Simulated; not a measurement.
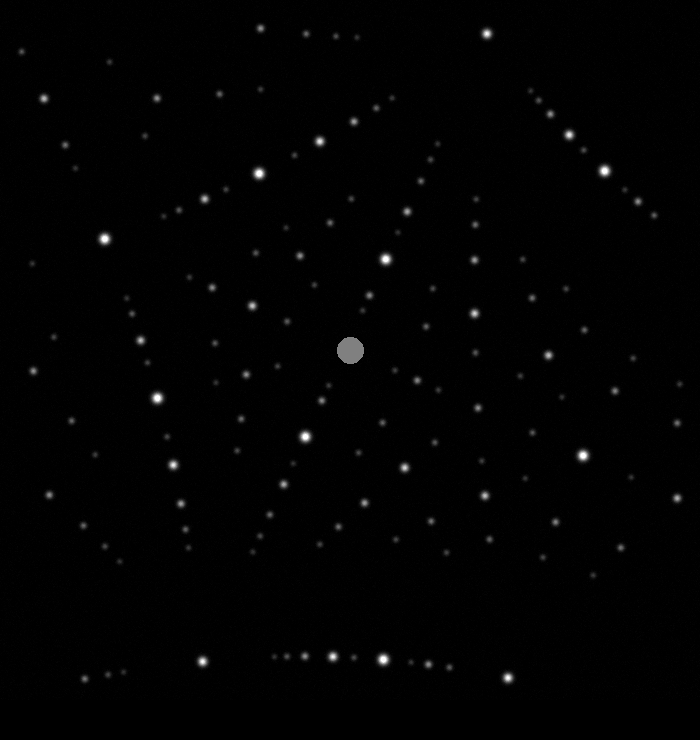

Simulated back-reflection Laue pattern (white X-rays, 0.45 to 2.2 Å, flat plate covering ±45° about the beam, kinematic intensities, seen from the source).

> What symmetry does the pattern show?

m: one mirror line.

The crystal is ThSi2, space group P6/mmm (No. 191), a = 4.09 Å, c = 4.12 Å (hexagonal axes). Structure: the geometry relaxed at fixed volume with DFT PBEsol, scalar-relativistic, plane waves, PAW.

The direction [101] points towards the source.

The PBEsol fixed-volume relaxation behind this (3 atoms in its input) took 6.5 s of wall time on 4 threads (processor not recorded). The program was a development build.
